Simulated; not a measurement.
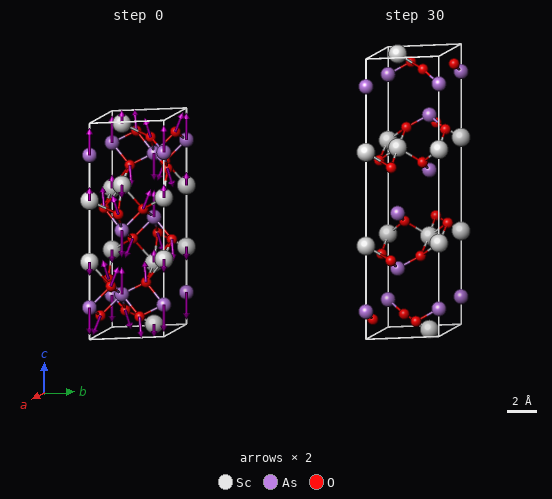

The structure of solid ScAsO$_{3}$ (built on the NaNbO3-148 type type) before (left) and after (right) a relaxation, at one scale. The purple arrows give the displacements (the part carried along by the change of the cell is left out), 2 times their true length.

A ball-and-stick model of the conventional cell (3 times the calculation's cell), seen slightly off an axis. Lengths and directions refer to the drawn axes.

All numbers below come from DFT, PBEsol, plane waves, PAW. Settings: plane-wave cutoff 420 eV; k-point mesh 6 × 6 × 6; occupations fermi dirac; smearing width 0.03 eV; no spin polarisation; cell and atoms relaxed; force threshold 0.01 eV/Å; at most 120 steps.

Describe what moved and what it gained.

The largest moves relative to the cell, 0.96 Å, are those of As atoms. Largest moves by element: As 0.96 Å, O 0.77 Å, Sc 0.48 Å. Cell: a = b 5.260 → 5.162 Å (−1.9 %), c 15.143 → 19.624 Å (+29.6 %). Volume +24.8 %. Near-neighbour distances that change, for instance: As–O 2.108 → 3.915 Å, As–As 3.092 → 4.007 Å, O–Sc 2.377 → 2.093 Å, O–Sc 2.299 → 2.097 Å. Bonds break, among them: As–O (2.11 → 3.92 Å). Bond angles that change, for instance: O–Sc–O 70.0° → 94.4°, O–Sc–O 157.9° → 175.4°, Sc–O–As 117.2° → 130.5°. The space group stays R-3 (No. 148). The energy falls by 6.520 eV per cell of the calculation in 22 accepted moves (30 points after the start). Largest force component: 3.5 eV/Å at the start, 0.0025 eV/Å at the end. Pressure: 4.57 GPa at the start and 0.01 GPa at the end. The line search rejected the trial steps at points 13, 22 of the run. At 6 points the geometry stayed and the basis and grid were re-selected for the new cell (energy shift of 0.170 eV per cell of the calculation at most each time).

Cost: the PBEsol relaxation behind this (10 atoms in its input) took 2.2 min of wall time on 4 threads of Arm Neoverse V2, with a peak memory of 0.7 GiB. Launch command: `dft run input.yaml --threads 4 --pin off --max-ram 4608MiB --backend cpu --events-out ev --progress --plain --runs-dir out`. The host was shared with other jobs. The program was a development build.
